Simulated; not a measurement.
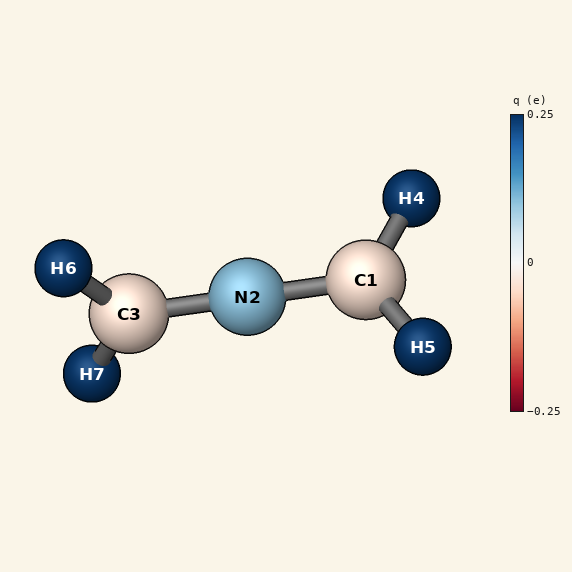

Atoms are coloured by their Mulliken charges. The species has charge +1 and is a spin singlet. Computed geometry: PBE0-D4/def2-TZVP optimisation. No frequency run is at hand to confirm it as a minimum. Properties computed with RKS PBE0-D4/def2-TZVP.

List the Mulliken charges.

| atom | value (e) |
| --- | --- |
| C1 | −0.04 |
| N2 | 0.10 |
| C3 | −0.04 |
| H4 | 0.24 |
| H5 | 0.24 |
| H6 | 0.24 |
| H7 | 0.24 |

Mulliken values depend strongly on the basis set and can even reverse the polarity of a bond.

The PBE0-D4/def2-TZVP run behind this (7 atoms in its input) took 7 s of wall time on 2 threads of Intel Xeon Platinum 8488C. The host was shared, and the program was a development build.
